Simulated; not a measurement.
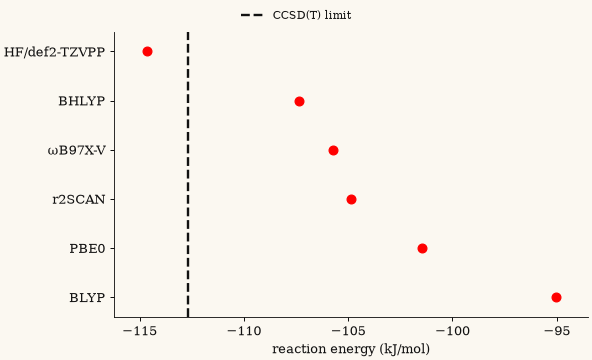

Electronic reaction energy of CH₆BClSi (B[SiH](C)Cl) + HI (I) → CH₄ClISi (C[SiH](Cl)I) + BH₃ (B) (SMILES in brackets) at several levels (functionals in def2-TZVPP unless a basis is named), isolated molecules at PBE0-D4 triple-zeta geometries, minima by their frequencies, no zero-point or thermal terms. The line is frozen-core CCSD(T) at the basis limit (MP2 extrapolated from triple and quadruple zeta, plus CCSD(T) less MP2 in a smaller set). No dispersion term is added to BHLYP, r2SCAN, PBE0 and BLYP. Core potentials past Kr. The limit lies 9.0 kJ/mol from CCSD(T)/def2-TZVPP, so the line itself is uncertain by a part of that.

**What do zero-point energy and temperature add?**

Zero-point change 5.1 kJ/mol; at 298.15 K and 1 bar the CCSD(T) limit plus thermal terms gives an enthalpy of reaction of −108.0 and a free energy of −104.8 kJ/mol (harmonic PBE0-D4 modes, ideal gas).

**Give the values.**

| level | kJ/mol | less CCSD(T) limit |
| --- | --- | --- |
| HF/def2-TZVPP | −114.7 | −2.0 |
| BHLYP | −107.4 | 5.3 |
| ωB97X-V | −105.7 | 7.0 |
| r2SCAN | −104.9 | 7.8 |
| PBE0 | −101.5 | 11.2 |
| BLYP | −95.1 | 17.6 |
| CCSD(T) limit | −112.7 | 0.0 |

Caveats: outer-core shells are correlated without core-valence functions, which makes the correlated values less sure; spin-orbit coupling is left out, and with I it can shift these values.
